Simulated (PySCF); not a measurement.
**C6H7BF2 (SMILES C=CC(=C)C(=C)B(F)F): density, localisation and related maps**

```
atom    x (Å)    y (Å)    z (Å)
   C   1.6281  -1.3967   0.9449
   C   1.6301  -0.1451   0.5024
   C   0.4559   0.6218   0.1017
   C   0.5463   1.9340  -0.1268
   C  -0.8466  -0.0733  -0.0512
   C  -0.9536  -1.1422  -0.8496
   B  -2.0954   0.4651   0.7112
   F  -2.0767   1.5043   1.5228
   F  -3.2836  -0.1040   0.6051
   H   2.5388  -1.8889   1.2405
   H   0.7218  -1.9720   1.0352
   H   2.5624   0.4025   0.4500
   H  -0.3110   2.5200  -0.4086
   H   1.4829   2.4577  -0.0388
   H  -0.1102  -1.5291  -1.3986
   H  -1.8967  -1.6452  -0.9841
```

Geometry: GFN2-xTB.

All numbers below come from PySCF 2.14.0, B3LYP/def2-SVPD, SCF density, gas phase.

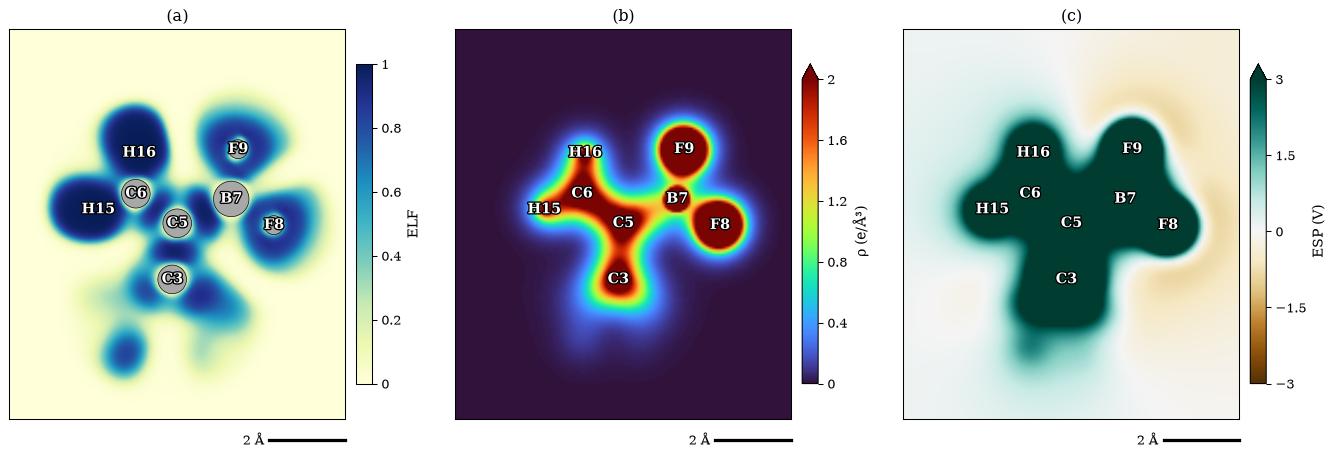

Figure 1. (a) electron localisation function; (b) total electron density; (c) molecular electrostatic potential on the plane of atoms C5, C6 and H16. Grey discs cover the atomic cores in the ELF map.

Question: What does the map show?

Answer:
- Atoms in the plane: C, B, F and H.
- B–F (1.32 Å): ρ is about 2.2 e/Å³ halfway; the ELF peaks at about 0.85 between the atoms; a shared but strongly polarised pair.
- C–C (1.34 Å): the density is about 2.3 e/Å³ at the midpoint; the ELF peaks at about 0.95 between the atoms; a short, multiple covalent bond.
- C–B (1.56 Å): ρ is about 1.5 e/Å³ halfway; the ELF peaks at about 1 between the atoms, as expected for localised, covalent bonding.
- C–H (1.08 Å): the density is about 2 e/Å³ at the midpoint; the ELF climbs to about 1 towards the hydrogen, as it does in any bond to H; an ordinary covalent bond to hydrogen.
- C–C (1.48 Å): the density is about 1.8 e/Å³ at the midpoint; the ELF peaks at about 0.95 between the atoms, as expected for localised, covalent bonding.
- The ELF also peaks beside F8 and F9, away from the bonds: lone-pair regions.
- In this plane, outside the dense part of the molecule, the potential is most negative (−0.9 V) near F8.

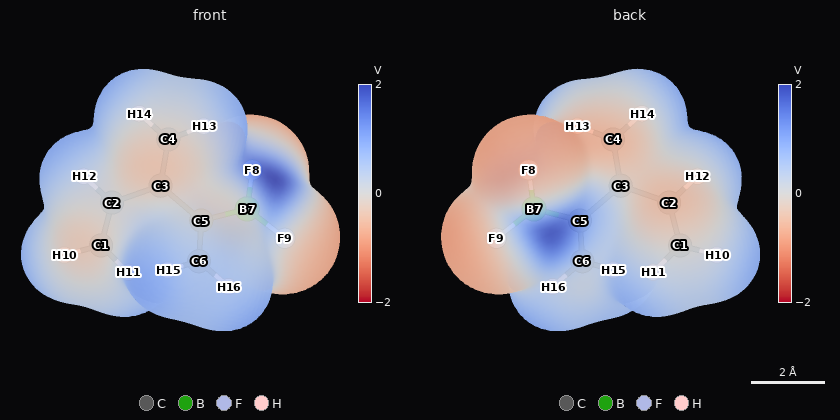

Figure 2. The molecular electrostatic potential painted on the density surface at 0.002 e/bohr³, seen from the front and from behind; red is negative and blue positive.

Question: Where is the surface potential most negative and most positive?

Answer: The most negative region (about −0.8 V, or −18 kcal/mol for a unit charge) lies over F8 and F9, the most positive (about +1.8 V, or +42 kcal/mol for a unit charge) over B7.

Question: What dipole moment does the calculation give?

Answer: Its dipole moment is 2.11 D.

Cost: the TDDFT B3LYP/def2-SVPD run behind this (16 atoms in its input) needed 1.8 min of wall time on one thread of Arm Neoverse N1, with a peak memory of 1 GiB. The host was shared with other jobs.
